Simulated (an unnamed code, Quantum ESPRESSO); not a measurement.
# BaS(001): dielectric constant from slabs in a field, part 4 of 6

Aim: the dielectric constant along the normal from slabs of two thicknesses in a field, starting with BaS(001), 5 layers.

Quantum ESPRESSO 7.5; plane-wave DFT, PBE, PseudoDojo norm-conserving pseudopotentials; geometry by the unnamed code with PAW datasets.

So far. Step 6 (Electrostatic potential, 5 layers): The slope in the vacuum is 0.100 eV/Å for an applied 0.10 V/Å, as it should be. Step 7 (Clamped-ion dielectric constant from the field inside …): ε = 0.0999 / 0.0209 = 4.78.

**8. Relaxation with pw.x, 5 layers: ions relaxed in a field of 0.0 V/Å**

For the ionic share, the slab is first relaxed tightly without a field, by the same code.

File n5.r0.in:

```
&control
  prefix = 'n5.r0'
  outdir = './out'
  pseudo_dir = './pseudo'
  nstep = 30
  forc_conv_thr = 5e-05
  calculation = 'relax'
  tefield = .true.
  dipfield = .true.
  etot_conv_thr = 1e-07
/
&system
  ibrav = 0
  nat = 10
  ntyp = 2
  ecutwfc = 40
  ecutrho = 160
  occupations = 'fixed'
  edir = 3
  emaxpos = 0.97
  eopreg = 0.04
  eamp = 0.0
/
&electrons
  conv_thr = 1e-10
  mixing_beta = 0.5
  electron_maxstep = 120
/
&ions
/
ATOMIC_SPECIES
  Ba  137.3270  Ba.dojo-sr-pbe-0.4.1-standard.upf
  S   32.0600  S.dojo-sr-pbe-0.4.1-standard.upf
CELL_PARAMETERS angstrom
  4.56083873870000 0.00000000000000 0.00000000000000
  0.00000000000000 4.56083873870000 0.00000000000000
  0.00000000000000 0.00000000000000 28.90000000000000
ATOMIC_POSITIONS crystal
  Ba  -0.000000000000 0.000000000000 0.280164965952
  S   0.500000000000 0.500000000000 0.279807064670
  Ba  0.500000000000 0.500000000000 0.388672194954
  S   -0.000000000000 0.000000000000 0.388408352514
  Ba  0.000000000000 0.000000000000 0.499999995996
  S   0.500000000000 0.500000000000 0.500000002911
  Ba  0.500000000000 0.500000000000 0.611327799255
  S   0.000000000000 0.000000000000 0.611591653419
  Ba  0.000000000000 0.000000000000 0.719835029236
  S   0.500000000000 0.500000000000 0.720192941093
K_POINTS automatic
  4 4 1 0 0 0
```

Run with:

```sh
$ OMP_NUM_THREADS=1 mpirun -n 8 pw.x -nk 1 -in n5.r0.in > n5.r0.out
```

What it wrote:

```text
[banner, memory and clock lines left out]
Program PWSCF v.7.5 starts
[citation notice left out]

[...]
bravais-lattice index     =            0
     lattice parameter (alat)  =       8.6187  a.u.
     unit-cell volume          =    4056.8026 (a.u.)^3
     number of atoms/cell      =           10
     number of atomic types    =            2
     number of electrons       =        80.00
     number of Kohn-Sham states=           40
     kinetic-energy cutoff     =      40.0000  Ry
     charge density cutoff     =     160.0000  Ry
     scf convergence threshold =      1.0E-10
     mixing beta               =       0.5000
     number of iterations used =            8  plain     mixing
     energy convergence thresh.=      1.0E-07
     force convergence thresh. =      5.0E-05
     Exchange-correlation= PBE
                           (   1   4   3   4   0   0   0)
     nstep                     =           30

[...]
PseudoPot. # 1 for Ba read from file:
     ./pseudo/Ba.dojo-sr-pbe-0.4.1-standard.upf
     Pseudo is Norm-conserving + core correction, Zval = 10.0
     Generated using ONCVPSP code by D. R. Hamann
     Using radial grid of 1958 points,  6 beta functions with:
                l(1) =   0
                l(2) =   0
                l(3) =   1
                l(4) =   1
                l(5) =   2
                l(6) =   2

     PseudoPot. # 2 for S  read from file:
     ./pseudo/S.dojo-sr-pbe-0.4.1-standard.upf
     Pseudo is Norm-conserving + core correction, Zval =  6.0
     Generated using ONCVPSP code by D. R. Hamann
     Using radial grid of 1146 points,  6 beta functions with:
                l(1) =   0
                l(2) =   0
                l(3) =   1
                l(4) =   1
                l(5) =   2
                l(6) =   2

     atomic species   valence    mass     pseudopotential
     Ba               10.00   137.32700     Ba( 1.00)
     S                 6.00    32.06000     S ( 1.00)

     No symmetry found

[...]
number of k points=    10
[...]
Dense  grid:   138903 G-vectors     FFT dimensions: (  36,  36, 225)

     Initial potential from superposition of free atoms

     starting charge      79.9171, renormalised to      80.0000

     negative rho (up, down):  8.954E-05 0.000E+00

     Adding external electric field

     Computed dipole along edir(3) :
        Dipole                0.0000 Ry au,          0.0000 Debye
        Dipole field          0.0000 Ry au,

        Potential amp.       -0.0000 Ry
        Total length         52.4286 bohr

     Starting wfcs are   45 randomized atomic wfcs

     Self-consistent Calculation

     iteration #  1     ecut=    40.00 Ry     beta= 0.50
     Davidson diagonalization with overlap
     ethr =  1.00E-02,  avg # of iterations =  2.0

     negative rho (up, down):  2.813E-07 0.000E+00

     Adding external electric field

     Computed dipole along edir(3) :
        Dipole                0.0009 Ry au,          0.0022 Debye
        Dipole field          0.0000 Ry au,

        Potential amp.       -0.0003 Ry
        Total length         52.4286 bohr

     total energy              =    -392.28452825 Ry
     estimated scf accuracy    <       1.16298904 Ry

     iteration #  2     ecut=    40.00 Ry     beta= 0.50
[...]
Dipole                0.0002 Ry au,          0.0005 Debye
[...]
total energy              =    -392.72010328 Ry
     estimated scf accuracy    <       0.23078351 Ry

     iteration #  3     ecut=    40.00 Ry     beta= 0.50
[...]
Dipole                0.0014 Ry au,          0.0037 Debye
[...]
total energy              =    -392.74342432 Ry
     estimated scf accuracy    <       0.02451519 Ry

     iteration #  4     ecut=    40.00 Ry     beta= 0.50
[...]
Dipole               -0.0006 Ry au,         -0.0016 Debye
[...]
total energy              =    -392.75547196 Ry
     estimated scf accuracy    <       0.02177407 Ry

     iteration #  5     ecut=    40.00 Ry     beta= 0.50
[...]
Dipole                0.0001 Ry au,          0.0002 Debye
[...]
total energy              =    -392.75287131 Ry
     estimated scf accuracy    <       0.00918005 Ry

     iteration #  6     ecut=    40.00 Ry     beta= 0.50
[...]
Dipole               -0.0001 Ry au,         -0.0002 Debye
[...]
total energy              =    -392.75419981 Ry
     estimated scf accuracy    <       0.00039082 Ry

[...]
iteration # 12     ecut=    40.00 Ry     beta= 0.50
[...]
Dipole               -0.0000 Ry au,         -0.0000 Debye
[...]
total energy              =    -392.75449749 Ry
     estimated scf accuracy    <       0.00000001 Ry

     iteration # 13     ecut=    40.00 Ry     beta= 0.50
[...]
Dipole                0.0000 Ry au,          0.0000 Debye
[...]
total energy              =    -392.75449750 Ry
     estimated scf accuracy    <          1.6E-09 Ry

     iteration # 14     ecut=    40.00 Ry     beta= 0.50
[...]
Dipole               -0.0000 Ry au,         -0.0000 Debye
[...]
total energy              =    -392.75449751 Ry
     estimated scf accuracy    <          2.0E-10 Ry

     iteration # 15     ecut=    40.00 Ry     beta= 0.50
[...]
-8.4642   0.0927   0.1922   0.5398   0.8311   0.9971   0.9971   1.0049
     1.0049   1.0817   1.0817   1.1107   1.3475   1.3475   1.3569   1.3569

          k = 0.0000 0.2500 0.0000 ( 17329 PWs)   bands (ev):

   -25.1896 -25.1895 -24.9797 -24.8320 -24.8311 -10.8474 -10.7956 -10.7302
   -10.6802 -10.5830 -10.4478 -10.2777 -10.2531 -10.2528 -10.1369 -10.1246
   -10.0438 -10.0184  -9.9833  -9.9699  -8.5200  -8.5035  -8.3669  -8.2319
    -8.1599  -0.1216  -0.0863   0.1844   0.3149   0.3615   0.4630   0.5362
     0.5534   0.5645   0.5867   0.6612   0.8409   0.8525   0.8576   1.0330

[...]
highest occupied level (ev):     1.3569

!    total energy              =    -392.75449751 Ry
     estimated scf accuracy    <          7.5E-11 Ry

     The total energy is the sum of the following terms:
     one-electron contribution =   -2083.94478620 Ry
     hartree contribution      =    1060.29440972 Ry
     xc contribution           =     -98.83889485 Ry
     ewald contribution        =     729.73477382 Ry
     electric field correction =       0.00000000 Ry

     convergence has been achieved in  15 iterations

     Forces acting on atoms (cartesian axes, Ry/au):

     atom    1 type  1   force =     0.00000000    0.00000001   -0.00072068
     atom    2 type  2   force =     0.00000000    0.00000001   -0.00087772
     atom    3 type  1   force =     0.00000001    0.00000000    0.00013149
     atom    4 type  2   force =     0.00000001    0.00000000    0.00013992
     atom    5 type  1   force =    -0.00000001    0.00000001    0.00000058
     atom    6 type  2   force =     0.00000001    0.00000001   -0.00000038
     atom    7 type  1   force =    -0.00000001   -0.00000001   -0.00013031
     atom    8 type  2   force =    -0.00000000    0.00000001   -0.00014072
     atom    9 type  1   force =     0.00000000   -0.00000001    0.00072067
     atom   10 type  2   force =    -0.00000001   -0.00000002    0.00087714

     Total force =     0.001629     Total SCF correction =     0.000022

     BFGS Geometry Optimization
     Energy error            =      2.7E-06 Ry
     Gradient error          =      8.8E-04 Ry/Bohr

     number of scf cycles    =   1
     number of bfgs steps    =   0

     energy             new  =    -392.7544975051 Ry

     new trust radius        =       0.0008777175 bohr
     new conv_thr            =            1.0E-10 Ry

ATOMIC_POSITIONS (crystal)
Ba               0.0000000001        0.0000000013        0.2801517698
S                0.5000000004        0.5000000008        0.2797909931
Ba               0.5000000009        0.5000000005        0.3886746026
S                0.0000000011        0.0000000000        0.3884109145
Ba              -0.0000000010        0.0000000007        0.5000000066
S                0.5000000015        0.5000000006        0.4999999959
Ba               0.4999999989        0.4999999988        0.6113254133
S               -0.0000000002        0.0000000011        0.6115890768
Ba               0.0000000000       -0.0000000011        0.7198482252
S                0.4999999983        0.4999999973        0.7202090021

[...]
NEW-OLD atomic charge density approx. for the potential

     Adding external electric field

     Computed dipole along edir(3) :
        Dipole                0.0000 Ry au,          0.0001 Debye
        Dipole field          0.0000 Ry au,

        Potential amp.       -0.0000 Ry
        Total length         52.4286 bohr

[...]
!    total energy              =    -392.75450010 Ry
[...]
Total force =     0.001545     Total SCF correction =     0.000011
[...]
number of bfgs steps    =   1
[...]
energy             new  =    -392.7545001000 Ry
[...]
WARNING: bfgs curvature condition failed, Theta= 0.844
     new trust radius        =       0.0009654893 bohr
[...]
!    total energy              =    -392.75450279 Ry
[...]
Total force =     0.001461     Total SCF correction =     0.000011
[...]
number of bfgs steps    =   2
[...]
energy             new  =    -392.7545027864 Ry
[...]
new trust radius        =       0.0014482339 bohr
[...]
!    total energy              =    -392.75450653 Ry
[...]
Total force =     0.001345     Total SCF correction =     0.000004
[...]
number of bfgs steps    =   3
[...]
energy             new  =    -392.7545065255 Ry
[...]
new trust radius        =       0.0021723509 bohr
[...]
!    total energy              =    -392.75451157 Ry
[...]
Total force =     0.001195     Total SCF correction =     0.000007
[...]
number of bfgs steps    =   4
[...]
energy             new  =    -392.7545115718 Ry
[...]
new trust radius        =       0.0032585263 bohr
[...]
!    total energy              =    -392.75451791 Ry
[...]
Total force =     0.001020     Total SCF correction =     0.000007
[...]
number of bfgs steps    =   5
[...]
energy             new  =    -392.7545179125 Ry
[...]
new trust radius        =       0.0048877895 bohr
[...]
!    total energy              =    -392.75452508 Ry
[...]
Total force =     0.000903     Total SCF correction =     0.000006
[...]
number of bfgs steps    =   6
[...]
energy             new  =    -392.7545250771 Ry
[...]
new trust radius        =       0.0073316842 bohr
[...]
!    total energy              =    -392.75454648 Ry
[...]
Total force =     0.000890     Total SCF correction =     0.000007
[...]
number of bfgs steps    =  11
[...]
energy             new  =    -392.7545464759 Ry
[...]
new trust radius        =       0.0051837877 bohr
[...]
Self-consistent Calculation

     iteration #  1     ecut=    40.00 Ry     beta= 0.50
     Davidson diagonalization with overlap
     ethr =  1.00E-06,  avg # of iterations =  3.0

     Threshold (ethr) on eigenvalues was too large:
     Diagonalizing with lowered threshold

     Davidson diagonalization with overlap
     ethr =  1.01E-08,  avg # of iterations =  5.0

     negative rho (up, down):  6.717E-08 0.000E+00

     Adding external electric field

     Computed dipole along edir(3) :
        Dipole               -0.0000 Ry au,         -0.0000 Debye
        Dipole field         -0.0000 Ry au,

        Potential amp.        0.0000 Ry
        Total length         52.4286 bohr

     total energy              =    -392.75454872 Ry
     estimated scf accuracy    <       0.00000517 Ry

[...]
iteration # 10     ecut=    40.00 Ry     beta= 0.50
[...]
Dipole               -0.0000 Ry au,         -0.0000 Debye
[...]
End of self-consistent calculation

          k = 0.0000 0.0000 0.0000 ( 17429 PWs)   bands (ev):

   -25.2050 -25.2050 -24.9919 -24.8530 -24.8509 -10.6921 -10.6797 -10.4926
   -10.3571 -10.2884 -10.2884 -10.2875 -10.2875 -10.1622 -10.1622 -10.1146
   -10.0166 -10.0166  -9.9921  -9.9921  -8.9747  -8.9021  -8.7322  -8.5755
    -8.4763   0.0961   0.1980   0.5364   0.8296   1.0009   1.0009   1.0087
     1.0087   1.0881   1.0881   1.1049   1.3488   1.3488   1.3579   1.3579

          k = 0.0000 0.2500 0.0000 ( 17329 PWs
```

Relaxation path:

| step | energy less that of the first step (eV) | largest force (eV/Å) |
| --- | --- | --- |
| 1 | 0.0000 | 0.0226 |
| 2 | 0.0000 | 0.0215 |
| 3 | -0.0001 | 0.0205 |
| 4 | -0.0001 | 0.0189 |
| 5 | -0.0002 | 0.0167 |
| 6 | -0.0003 | 0.0135 |
| 7 | -0.0004 | 0.0099 |
| 8 | -0.0005 | 0.0148 |
| 9 | -0.0005 | 0.0165 |
| 10 | -0.0005 | 0.0162 |
| 11 | -0.0006 | 0.0152 |
| 12 | -0.0007 | 0.0128 |
| 13 | -0.0007 | 0.0081 |
| 14 | -0.0007 | 0.0048 |
| 15 | -0.0007 | 0.0038 |
| 16 | -0.0007 | 0.0030 |
| 17 | -0.0007 | 0.0023 |
| 18 | -0.0007 | 0.0013 |
| 19 | -0.0007 | 0.0007 |

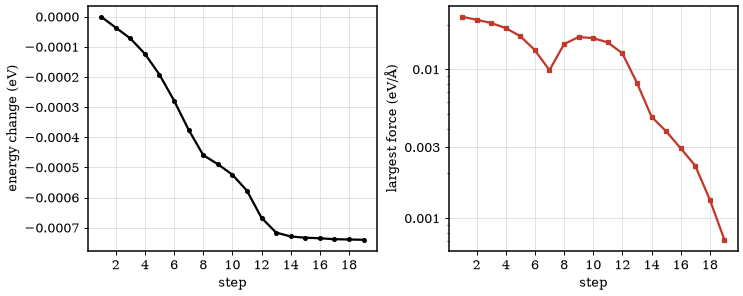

Energy and largest force along the relaxation.

The atoms that moved most (Å):

| atom | dx | dy | dz | length |
| --- | --- | --- | --- | --- |
| S2 | 0.000 | 0.000 | -0.021 | 0.021 |
| S10 | 0.000 | 0.000 | 0.021 | 0.021 |
| Ba1 | 0.000 | 0.000 | -0.018 | 0.018 |
| Ba9 | 0.000 | 0.000 | 0.018 | 0.018 |
| Ba7 | 0.000 | 0.000 | 0.009 | 0.009 |
| Ba3 | 0.000 | 0.000 | -0.009 | 0.009 |
| S4 | 0.000 | 0.000 | -0.009 | 0.009 |
| S8 | 0.000 | 0.000 | 0.009 | 0.009 |

The relaxed structure:

```xyz
10
Lattice="4.5608 0.0000 0.0000 0.0000 4.5608 0.0000 0.0000 0.0000 28.9000" Properties=species:S:1:pos:R:3
Ba    0.0000    0.0000    8.0785
S     2.2804    2.2804    8.0658
Ba    2.2804    2.2804   11.2231
S     0.0000    0.0000   11.2161
Ba    0.0000    0.0000   14.4500
S     2.2804    2.2804   14.4500
Ba    2.2804    2.2804   17.6769
S     0.0000    0.0000   17.6839
Ba    0.0000    0.0000   20.8215
S     2.2804    2.2804   20.8342
```

Numbers from this step:

```
free energy                    : -5343.6979 eV
dipole along the normal        : 0 e·Å
valence top, on the run's zero : 1.360 eV
```

**9. Electrostatic potential, 5 layers**

File n5.r0.pot.in:

```
&inputpp
  prefix = 'n5.r0'
  outdir = './out'
  filplot = 'n5.r0.pot.dat'
  plot_num = 11
/
```

Run with:

```sh
$ OMP_NUM_THREADS=1 mpirun -n 8 pp.x -in n5.r0.pot.in > n5.r0.pot.out
```

Read from the output:

| Property | Result |
| --- | --- |
| slope of the potential above | 2.58e-4 eV/Å |
| upper vacuum line continued to the top atoms, over the valence top | 4.218 eV |
| slope of the potential below | -1.81e-4 eV/Å |
| lower vacuum line continued to the bottom atoms, over the valence top | 4.219 eV |

[end of part 4 of 6]

[Logs are printed without paths, hosts, clocks, repeated set-up lines and the standing remarks that a program may print on its own settings, such as how far it seeks lower states.]

[Hosts, paths, dates, database ids (printed as entryN), source tags and the programs' standing remarks are cut or masked in the printed files.]

[Maps of the electrostatic potential energy from the unnamed code leave out the sawtooth potential of an applied field or a dipole correction, so their vacuum need not be flat; planar profiles and work functions include it.]
